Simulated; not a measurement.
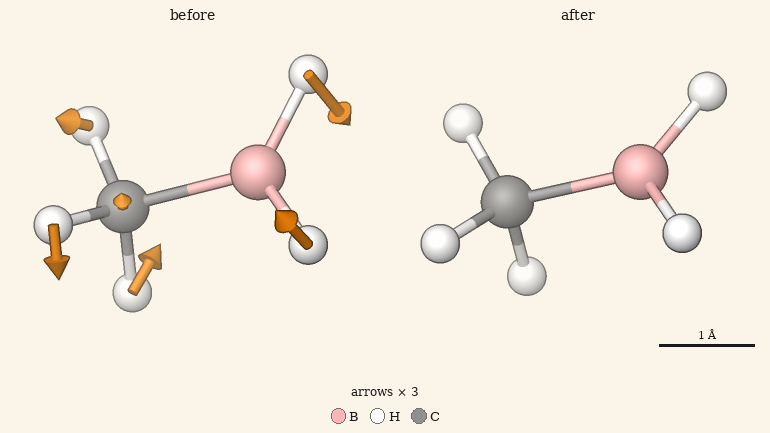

The structure of CH₅B before (left) and after (right) a relaxation, at one scale. The orange arrows give the displacements, 3 times their true length.

The picture is a ball-and-stick view, seen at a tilt.

The run prepares the start of a later molecular dynamics calculation, from a guessed geometry.

The calculation used RKS BHLYP-D4/def2-SVP. Set-up: no spin polarisation; force threshold 0.02 eV/Å; at most 40 steps.

**What changed between the two?**

The largest move after the best rigid fit is that of an H atom, 0.32 Å. By element the largest moves are H 0.32 Å, C 0.07 Å, B 0.03 Å. Some distances before and after: B–C 1.600 → 1.554 Å, C–H 1.110 → 1.093 Å, B–H 1.190 → 1.201 Å. Among the angles between lasting bonds that change: B–C–H 109.5° → 103.7°, B–C–H 109.5° → 114.9°, B–C–H 109.5° → 114.6°. Among other motions, groups turn about B–C by about 25°. After 9 accepted moves (11 points after the start) the energy has fallen by 1.65 kcal/mol. The largest force component goes from 1.1 to 0.0023 eV/Å. The line search rejected the trial steps at points 8, 10 of the run, counted from 0. The forces were under the threshold at step 4 (counted from 0), but the run went on from there. The run took 12 s on 1 thread of Arm Neoverse V2, on a shared host, peak memory 0.1 GiB.
